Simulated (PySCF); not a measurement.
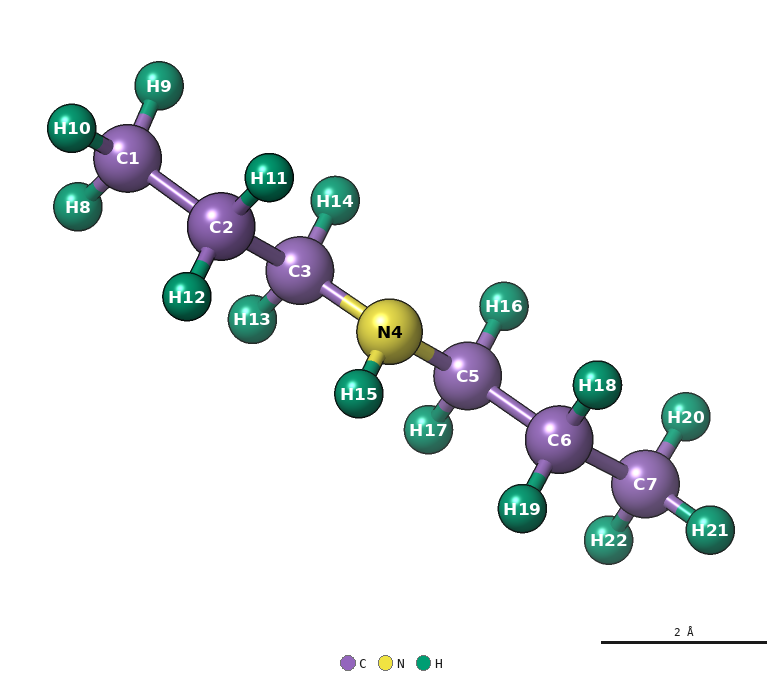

The atoms are numbered. The computed structure is the end point of a PBE0-D3(BJ)/def2-SVP optimisation. No frequency run is at hand to confirm it as a minimum.

Estimate the angles C1–C2–C3, C1–C2–H11, C2–C1–H8, C2–C1–H9, C2–C1–H10, C2–C3–N4, C2–C3–H13, C2–C3–H14, C3–C2–H12, C3–N4–C5, C3–N4–H15, N4–C3–H14.

```json
{"angle": "C1–C2–C3", "degrees": "113.3"}
{"angle": "C1–C2–H11", "degrees": "110.7"}
{"angle": "C2–C1–H8", "degrees": "111.4"}
{"angle": "C2–C1–H9", "degrees": "111.3"}
{"angle": "C2–C1–H10", "degrees": "111.6"}
{"angle": "C2–C3–N4", "degrees": "111.7"}
{"angle": "C2–C3–H13", "degrees": "109.2"}
{"angle": "C2–C3–H14", "degrees": "109.1"}
{"angle": "C3–C2–H12", "degrees": "108.9"}
{"angle": "C3–N4–C5", "degrees": "114.7"}
{"angle": "C3–N4–H15", "degrees": "109.7"}
{"angle": "N4–C3–H14", "degrees": "108.1"}
```

Run time: the PBE0-D3(BJ)/def2-SVP geometry optimisation behind this (22 atoms in its input) took 50 s of wall time on one thread (processor not recorded).
